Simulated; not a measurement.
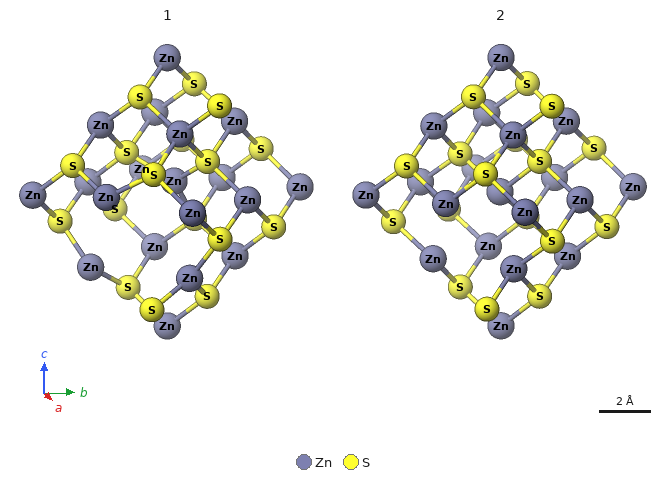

Two geometries of a defect cell of composition Zn$_{32}$S$_{31}$ (cell charge +2), drawn at one scale. One is the start of a relaxation, the other its converged end. The picture is a ball-and-stick view of the atoms within 5.8 Å of the atom that moves most (axes of the cell of the calculation (origin shifted)), seen slightly off an axis.

Method: DFT, PBEsol, PAW, plane waves. Settings: plane-wave cutoff 420 eV; k-point mesh 1 × 1 × 1; mesh shifted by (0.25, 0.25, 0.25); no spin polarisation; atoms relaxed in a fixed cell; force threshold 0.03 eV/Å; at most 80 steps.

Which one is relaxed?

Answer. Structure 1 is the relaxed one. The atoms of the start lie slightly off their symmetric places, so part of the fall in energy undoes that. Over 4 geometry steps the energy falls by 2.053 eV per cell of the calculation. The largest force component goes from 1 to 0.021 eV/Å. A Zn atom moves most: 0.61 Å along [−1 1 1]. Largest moves by element: Zn 0.61 Å, S 0.09 Å. The cell stays as it was. Among the contacts that change: S–Zn 2.339 → 2.235 Å, S–Zn 2.311 → 2.235 Å, S–Zn 2.362 → 2.298 Å, S–Zn 2.379 → 2.325 Å. Among the angles between lasting bonds that change: Zn–S–Zn 112.2° → 94.5°, Zn–S–Zn 110.4° → 94.5°, Zn–S–Zn 110.0° → 94.5°.

Limits of the set-up: the cell is charged, on a uniform background, and energies carry no finite-size correction.

Cost: the PBEsol relaxation behind this (63 atoms in its input) took 3.7 s of wall time on one NVIDIA GB200 GPU, with 8 threads of Arm Neoverse V2. Launch command: `dft run in.yaml --threads 8 --pin off --max-ram 118750MiB --runs-dir r --events-out ev --progress --plain --backend cuda --devices 0, --max-vram 170GiB`. The host was shared, and the program was a development build.
